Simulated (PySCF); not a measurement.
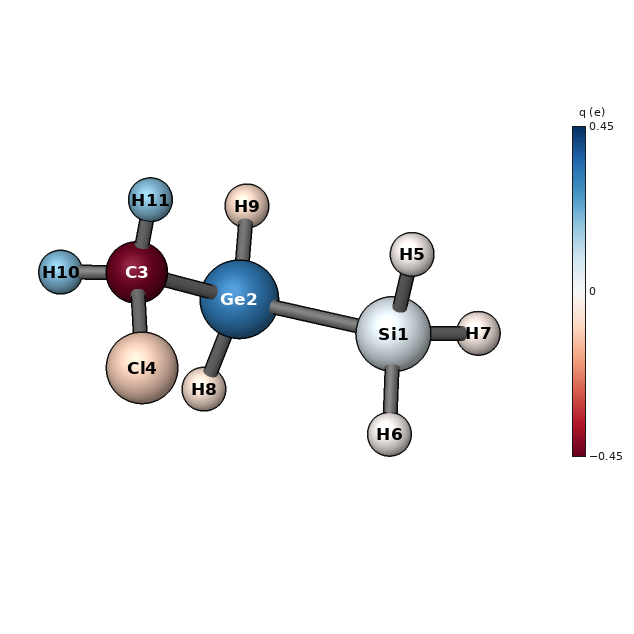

Atoms are coloured by their ESP-fitted charges. The computed structure is the end point of a PBE0-D3(BJ)/def2-SVP optimisation. No frequency run is at hand to confirm it as a minimum. Level of theory: PBE0/def2-TZVP, gas phase (PySCF 2.14.0).

Question: Which atom carries the highest charge (most positive or least negative)?

Answer: Ge2 (0.32 e).

Question: And the lowest?

Answer: C3 (−0.44 e).

Give the ESP-fitted charges atom by atom.

```csv
atom,value (e)
Si1,0.05
Ge2,0.32
C3,−0.44
Cl4,−0.10
H5,−0.02
H6,−0.01
H7,−0.04
H8,−0.07
H9,−0.08
H10,0.20
H11,0.19
```

Time and hardware: the PBE0/def2-TZVP NMR shielding run behind this (11 atoms in its input) took 21 s (wall time) on one thread (processor not recorded).
